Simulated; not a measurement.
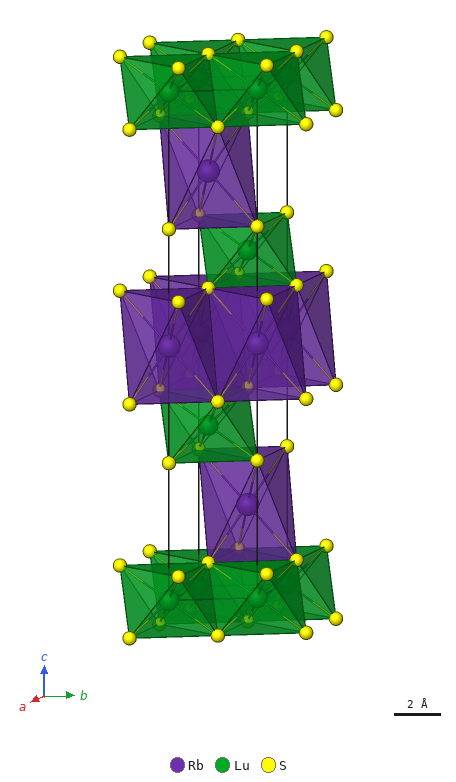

Figure 1. The structure as given in the input (polyhedral view of the cell 3 times as large as that of the calculation, set on its symmetry axes, seen slightly off an axis; polyhedra are completed across the faces of the cell).

**Run report: RbLuS$_{2}$, density-of-states calculation**

RbLuS$_{2}$ (R-3m, 4 atoms in the cell), computed with DFT PBE, scalar-relativistic, plane waves, PAW, no spin polarisation.

It belongs to a series of runs on one base structure; here: no spin, no U: the state that is screened.

## Output
```
basis.fft_grid_basis auto: the FFT boxes are laid along the combinations [[1, -1, 0], [0, 1, 0], [0, -1, 1]] of the cell's own vectors, 3.987, 7.968 and 3.987 Å long. The dense box has 27×54×27 points. Along the cell's own vectors, as sized, it would have 54×54×54, 4.00 times as many. Of the 12 symmetry operations that the crystal satisfies within crystal.symmetry.tolerance (time reversal apart; of a slab, those that keep its plane) the dense box along the cell's own vectors carries 12, and the one as laid loses 8 of those. basis.fft_grid_basis: typed keeps the cell's own vectors: state it where this run's energies or levels are differenced outside the engine with another run's, or held beside a run that keeps those vectors. Those combinations have planes normal to reciprocal vector 3, as the cell's own vectors have. Each planar average written beside output.write_density, output.write_potential has a row for each plane of the box: 27. The volumetric files lie along those combinations, not along the cell's own vectors: a cube or XSF file states them, and fields.json those of NumPy files.
Lu: projections on atomic orbitals take those of the free atom [Kr 4d10] 4f14 5s2 5p6 5d1 6s2, of charge +0.00 (hamiltonian.pseudopotentials.projection_atoms); the dataset's partial waves leave at most 5.1e-5 of an orbital's norm unspanned inside its sphere
scf.n_extra_bands = 21 over 23 filled bands (N_el = 46.0): the run solves 44 bands
Engine: dft, x86_64-unknown-linux-gnu
Pseudopotentials: kind: paw
Pseudopotential: Rb, paw, valence charge 9, recommended cutoff 420 eV (normal), Rb.paw
Pseudopotential: Lu, paw, valence charge 25, recommended cutoff 420 eV (normal), Lu.paw
Pseudopotential: S, paw, valence charge 6, recommended cutoff 420 eV (normal), S.paw
Functional definition: PBE
  parameter kappa = 0.804
  parameter beta = 0.06672455060314922
  exchange = pbe_x(kappa = kappa, mu = beta*pi^2/3)
  correlation = pbe_c(beta = beta)
Crystal: 4 atoms, lattice volume = 105.010 Å³
Basis set: ecut = 420 eV, 2065 PW (Γ), FFT grids on a1−a2, a2, −a2+a3, exchange–correlation on 54×108×54 points (8 copies of the dense FFT grid, shifted against one another)
Bands: 44, of which v1, the nominal top of the filled ones, is band 23 counted from 1 (22 counted from 0)
Symmetry: 12 space group operations
Space group: R-3m (ITA 166), of the structure as read, at distance tolerance 4.7e-5 Å
k-points: 13 of 64
Non-local potential: Rb, projectors of the file, l = 0: 3, l = 1: 2, l = 2: 2
Non-local potential: Lu, projectors of the file, l = 0: 3, l = 1: 2, l = 2: 2, l = 3: 3
Non-local potential: S, projectors of the file, l = 0: 2, l = 1: 2, l = 2: 2
PAW form: soft (Blöchl's): semilocal exchange-correlation on the pseudo side does not see the compensation charge
PAW one-centre angular grid: Rb, 110 points (default); XC on 64 Gauss nodes
PAW one-centre angular grid: Lu, 590 points (default); XC on 64 Gauss nodes
PAW one-centre angular grid: S, 110 points (default); XC on 64 Gauss nodes
Initial density: superposition of atomic densities (neutral atoms: chi_scale 0, normalization atom), corrected by the library's trained network
Initial wavefunctions: pseudopotential atomic-orbital guess
Functional: x = pbe(κ = 0.804, μ = 0.2195149727645171), c = pbe(β = 0.06672455060314922)
SCF iter   1: F=—  HF=-19811.161655 eV  |F-HF|=—  |Δ(HF+E_count)|=         —  Δρ=5.06e-4  dr2=2.32e-4  ethr=1.77e-3  ⟨swp⟩=7.5  Hψ=3240  notcnv=0  defer=67
preconditioner: auto → Resta (q_TF=auto, 2.378 Å⁻¹)  ε∞=3.5  [insulator: Δε(μ)=2.290 eV  Ē_g=13.817 eV  σ=0.050 eV  W_gap=1.00  n_scr=28 (ndim 8)  ℏωp=21.7 eV  f_vac=0.053  D(μ)=0.00/eV (n_scr^D=0)  ε∞_Penn≈3.5]
SCF iter   2: F=—  HF=-19811.160538 eV  |F-HF|=—  |Δ(HF+E_count)|=   1.12e-3  Δρ=8.11e-4  dr2=4.72e-4  ethr=5.04e-7  ⟨swp⟩=4.1  Hψ=1515  notcnv=0  defer=123
SCF iter   3: F=—  HF=-19811.159436 eV  |F-HF|=—  |Δ(HF+E_count)|=   1.10e-3  Δρ=2.44e-4  dr2=4.74e-5  ethr=5.04e-7  ⟨swp⟩=3.0  Hψ=767  notcnv=0  defer=123
SCF iter   4: F=—  HF=-19811.159375 eV  |F-HF|=—  |Δ(HF+E_count)|=   6.09e-5  Δρ=7.47e-5  dr2=5.44e-6  ethr=1.03e-7  ⟨swp⟩=3.0  Hψ=772  notcnv=0  defer=123
SCF iter   5: F=—  HF=-19811.159399 eV  |F-HF|=—  |Δ(HF+E_count)|=   2.33e-5  Δρ=2.01e-5  dr2=4.26e-7  ethr=1.18e-8  ⟨swp⟩=3.6  Hψ=946  notcnv=0  defer=123
SCF iter   6: F=—  HF=-19811.159399 eV  |F-HF|=—  |Δ(HF+E_count)|=   3.37e-7  Δρ=7.40e-6  dr2=3.08e-8  ethr=2.17e-10  ⟨swp⟩=19.5  Hψ=6537  notcnv=0
SCF iter   7: F=—  HF=-19811.159399 eV  |F-HF|=—  |Δ(HF+E_count)|=   1.20e-7  Δρ=3.25e-6  dr2=1.47e-8  ethr=6.71e-11  ⟨swp⟩=10.9  Hψ=3340  notcnv=0
SCF iter   8: F=-19811.159399 eV  HF=-19811.159399 eV  |F-HF|=6.07e-8  |Δ(HF+E_count)|=   7.81e-8  Δρ=1.58e-6  dr2=1.73e-9  ethr=3.20e-11  ⟨swp⟩=11.7  Hψ=3718  notcnv=0
SCF 1 converged in 8 iterations: F = -19811.159399 eV  dr2 = 1.73e-9
  Residual-converged pass: ⟨swp⟩=1.1  Hψ=625  notcnv=0  max |occ|·‖R‖ = 6.9e-9 eV (tolerance 1.0e-8 eV)  dr2=1.73e-9  dr2_onsite=8.64e-8  max |Δocc| = 0.0e0
  greatest PAW one-centre occupation: 0.998 electrons in one spin orbital (limit 2), on the Lu atom at site 1 (counted from 0), in its partial waves of l = 0
```

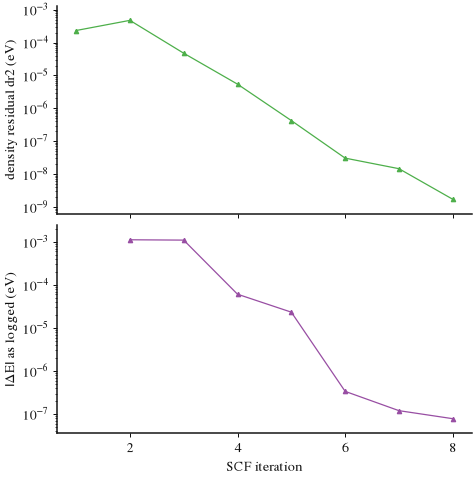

Figure 2. Convergence of the self-consistent field: density residual dr2 and size of the energy change against the SCF iteration. The residual comes down, with one marked jump up, by a factor of about 2, at step 2.

```
SCF converged after 8 iterations
Free energy (F): -19811.159399 eV
Harris-Foulkes:  -19811.159399 eV  (|F-HF|=6.07e-8)
Internal energy: -19811.159399 eV  (E = F + TS)
E sigma→0 (E₀):  -19811.159399 eV
Fermi energy:    8.251735 eV
--- Per-component energies (eV) ---
  E_band       = -166.595232
  E_kinetic    = 826.810957
  E_local      = -9836.376687  (includes V_loc(G=0)·N_el)
  E_nonlocal   = 805.606177
  E_hartree    = 4151.786990
  E_xc         = -545.840781
  E_vxc        = -573.789242  (∫ρ·V_xc dr)
  E_paw        = -11192.055283  (= ΣΔE_a)
  E_vpaw       = 307.583393  (= ΣTr[D̂ρ^β])
  E_aug_tail   = 0.000032  (compensation charges beyond the density's cutoff)
  E_ewald      = -4021.090803
  E_smearing   = -0.000000  (= −TS)
  E_closure    = -0.000000  (closes the sum)
  Σ components = -19811.159399   (vs F -19811.159399, Δ=0.00e0)
--- Forces (eV/Å), atoms counted from 1 ---
  atom   1  Rb     0.00000000     0.00000000    -0.00000000
  atom   2  Lu    -0.00000000     0.00000000     0.00000000
  atom   3  S     -0.00000000    -0.00000000    -0.00982989
  atom   4  S      0.00000000     0.00000000     0.00982989
  max |Σ_I F_I| component: 1.73e-18 eV/Å
--- Stress (GPa, compression-positive) ---
        0.677648       0.000000      -0.000000
        0.000000       0.677648      -0.000000
       -0.000000      -0.000000       0.560037
  P = ⅓ Tr σ = 0.6384 GPa (6.384 kbar)
--- Band table (eV; the first three rows and the last of 13) ---
  k-point 0: bands = ["-47.9085", "-18.9541", "-18.6488", "-18.5360", "-18.5360", "-4.5820", "-4.1887", "-2.8488", "-2.8488", "-2.4363", "3.3257", "3.3257", "3.3466", "3.3617", "3.3788", "3.3788", "3.4124", "3.8999", "5.4111", "5.4111", "6.8387", "7.1054", "7.1054", "10.2954", "10.7972", "10.8445", "10.8445", "12.6721", "12.8183", "12.8183", "13.5617", "14.7879", "14.7879", "16.2273", "16.2273", "16.6420", "17.1064", "17.1064", "17.6470", "19.6600", "19.6600", "19.9873", "21.6557", "21.7960"]
  k-point 1: bands = ["-47.9072", "-18.9245", "-18.6368", "-18.5946", "-18.5489", "-4.2882", "-4.0414", "-3.0755", "-2.9246", "-2.6241", "3.3230", "3.3409", "3.3465", "3.3627", "3.3726", "3.3775", "3.3897", "4.3844", "4.9217", "5.4604", "5.5806", "6.5329", "6.6917", "10.2314", "11.3911", "11.8590", "12.0205", "12.7094", "12.9877", "13.2550", "14.0769", "14.9116", "15.3926", "15.6418", "16.1300", "16.4180", "17.6160", "18.3139", "18.6051", "19.4980", "19.7540", "20.1996", "20.8561", "21.2311"]
  k-point 2: bands = ["-47.9058", "-18.8945", "-18.6534", "-18.6235", "-18.5617", "-4.2107", "-3.6551", "-3.2050", "-2.9982", "-2.8516", "3.3298", "3.3465", "3.3641", "3.3720", "3.3867", "3.3886", "3.3927", "3.8072", "4.6948", "5.6713", "5.7581", "5.8843", "6.1787", "9.8674", "11.3935", "12.3403", "12.7998", "13.1920", "14.0975", "14.1579", "14.4670", "14.5136", "14.9884", "15.5521", "17.4880", "17.8625", "17.8932", "18.6828", "18.8904", "19.0623", "19.2678", "19.4615", "21.3491", "21.3673"]
  k-point 12: bands = ["-47.9085", "-18.9552", "-18.6476", "-18.5360", "-18.5360", "-4.8297", "-3.6995", "-2.8489", "-2.8489", "-2.7276", "3.3251", "3.3251", "3.3253", "3.3616", "3.3787", "3.3787", "3.4124", "4.3592", "5.4504", "5.4504", "6.0397", "7.0137", "7.0137", "10.8582", "10.9092", "10.9092", "11.1781", "12.4613", "13.2968", "13.5096", "13.5096", "14.1682", "14.1682", "15.0234", "15.0234", "17.2649", "18.1952", "18.7983", "18.7983", "18.7997", "19.7740", "19.9505", "19.9505", "21.5747"]
--- Löwdin populations: 4 sites ---
  site symbol       q [e]
     0     Rb      8.2402
     1     Lu     24.3624
     2      S      6.6283
     3      S      6.6283
  spilling = 0.003061 (of n_electrons = 46.000000)
--- Occupation matrices: 1 shell (Löwdin-built; ε = 2.00e-2, provisional) ---
  Lu1 f_4F: site group D3d (-3m)
  Lu1 f_4F -      Tr n = 6.9974  λ = 0.999 0.999 0.999 1.000 1.000 1.000 1.000  [7× z3 0.14 (T1u 0.43) Eu(0.57)]
  Tr n, λ and their labels are of the run-group-symmetrised matrices; stabiliser: 24 of 24 elements of G0×{1,Θ} (closed), max defect 5.7e-15 at τ = 4.2e-3
```

## File populations.tsv
```
# site	symbol	l	j	q
# orbitals = lowdin
# n_electrons = 46.000000
# spilling = 0.003061
# projection_atom_Lu: [Kr 4d10] 4f14 5s2 5p6 5d1 6s2
0	Rb	0_4S	-	1.958337
0	Rb	0_5S	-	0.308728
0	Rb	1_4P	-	5.973108
1	Lu	0_5S	-	1.988651
1	Lu	0_6S	-	0.496018
1	Lu	1_5P	-	5.994679
1	Lu	2_5D	-	1.888260
1	Lu	3_4F	-	13.994810
2	S	0_3S	-	1.690902
2	S	1_3P	-	4.937399
3	S	0_3S	-	1.690902
3	S	1_3P	-	4.937399
```

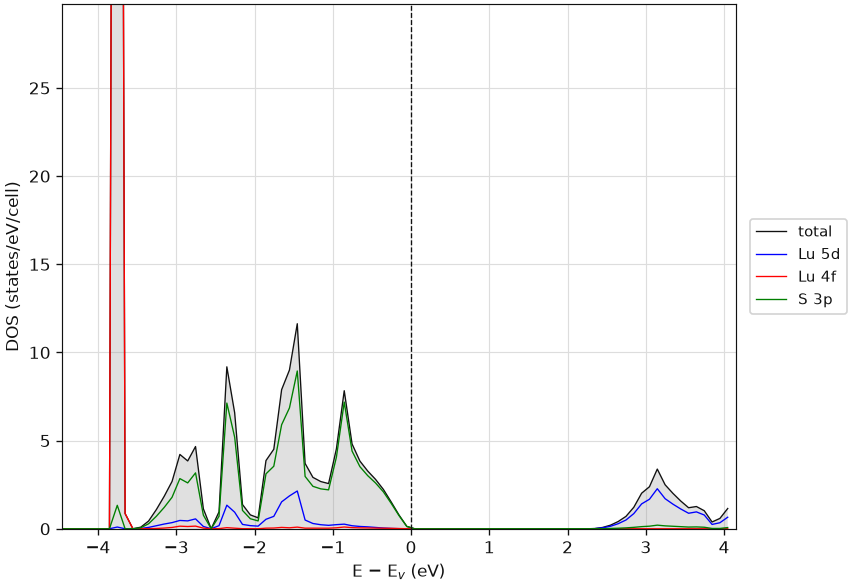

Figure 3. Density of states (projected on Löwdin-orthogonalised atomic shells), with energies from the valence-band top. There is a gap of 2.29 eV on the k-point mesh.

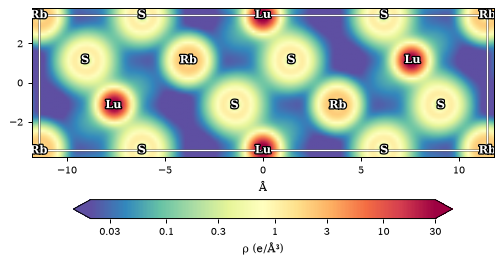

Figure 4. Valence charge density (pseudo) on the (110) plane of the conventional cell. The plane passes through Rb, Lu and S nuclei. Lu–S (2.72 Å): ρ is about 0.31 e/Å³ halfway. Rb–S (3.30 Å): ρ is about 0.09 e/Å³ halfway. Away from the nuclei the density in this plane falls to 0.009 e/Å³ at its lowest. Core electrons are frozen (PAW), so the fields are smoothed inside the atomic spheres.

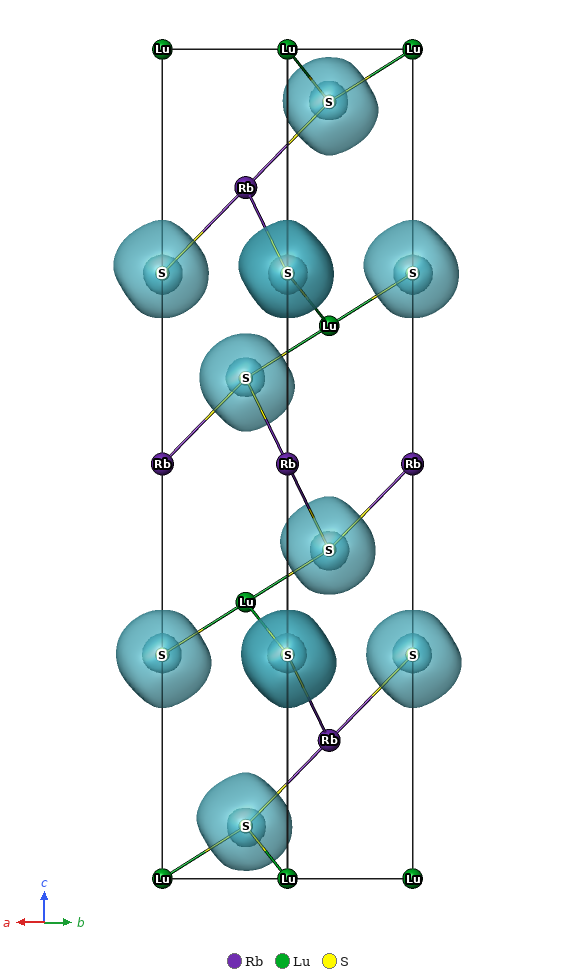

Figure 5. Isosurface of the ELF at 0.7 (cyan), seen along [110]. Core shells and regions of very low density are left out. Sticks mark near contacts. The outline is the cell set on symmetry axes. Profiles from the grid: Lu–S (2.72 Å): the ELF is about 0.30 at the midpoint. Rb–S (3.30 Å): the ELF peaks at about 0.85 in the valence shell of S, 0.9 Å from its nucleus, and drops to about 0.05 between the two atoms, which marks ionic bonding with no shared pair.

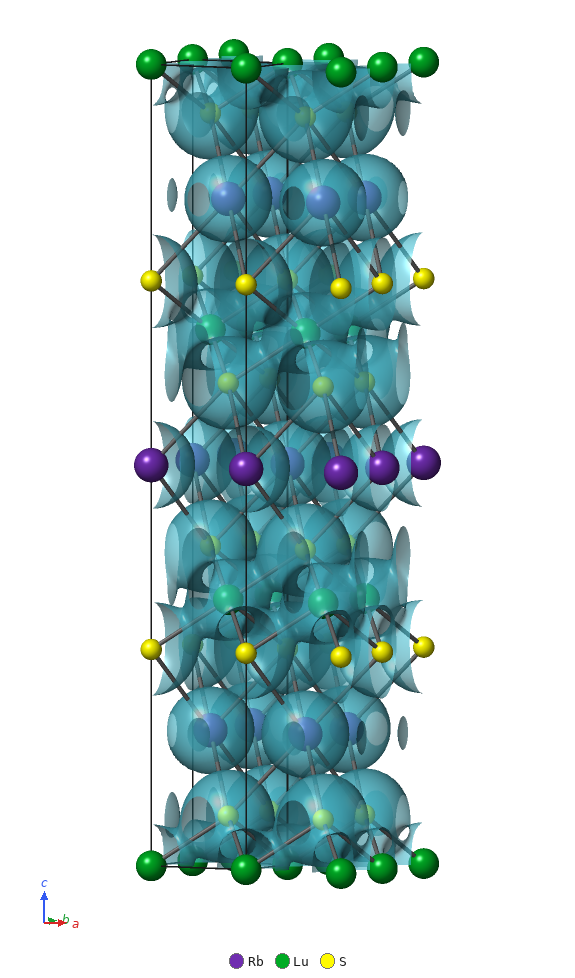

Figure 6. Isosurface of the valence electron density at 0.2 e/Å³ (cyan), seen at an oblique angle. Sticks mark near contacts. The outline is the cell set on symmetry axes. At this value the density is joined into sheets; it holds about 90 % of the electrons treated as valence (semicore included). It is pinched off along the Rb–S (3.30 Å) contacts. On the grid the lowest density along these lines, outside the cores, is 0.31 e/Å³ (Lu–S, 2.72 Å) and 0.09 e/Å³ (Rb–S, 3.30 Å).

This output came from the following input.

## Input file
```yaml
crystal:
  lattice:
    - [1.9933989889, 1.1508894429, 7.6287181217]
    - [-1.9933989889, 1.1508894429, 7.6287181217]
    - [0.0, -2.3017788856, 7.6287181217]
  atoms:
    - { symbol: Rb, position: [0.5, 0.5, 0.5] }
    - { symbol: Lu, position: [0.0, 0.0, 0.0] }
    - { symbol: S, position: [0.2700688826, 0.2700688826, 0.2700688826] }
    - { symbol: S, position: [0.7299311174, 0.7299311174, 0.7299311174] }
basis:
  ecutwfc: 420
  ecutrho_ratio: 4
kpoints:
  mp_grid: { grid: [4, 4, 4] }
hamiltonian:
  xc: pbe
scf:
  occupations: { method: gaussian, width: 0.05 }
  n_extra_bands: 21
output:
  forces: true
  stress: true
  eigenvalues: true
  populations: true
  hubbard: { sites: [{ species: Lu, l: f }] }
  dos: { projected: true, de: 0.02 }
  write_density: true
  write_potential: true
  elf: true
  volumetric_format: npy
```

Command:
```bash
dft run input.yaml --threads 4 --pin off --max-ram 6144MiB --backend cpu --events-out ev --progress --plain --runs-dir out
```

## Summary

- outcome: converged
- space group (tolerance 0.01 Å): R-3m (166)
- electrons treated: 46
- free energy: −19811.1594 eV
- Fermi energy: 8.252 eV
- gap on the k-point mesh: 2.29 eV
- pressure: 0.64 GPa
- largest force (length of the vector): 0.010 eV/Å
- hardware: 4 threads of AMD EPYC (Zen 5), 16 GiB of memory available, shared host
- wall time: 0.67 s (CPU time 2.1 s)
- peak memory: 0.52 GiB
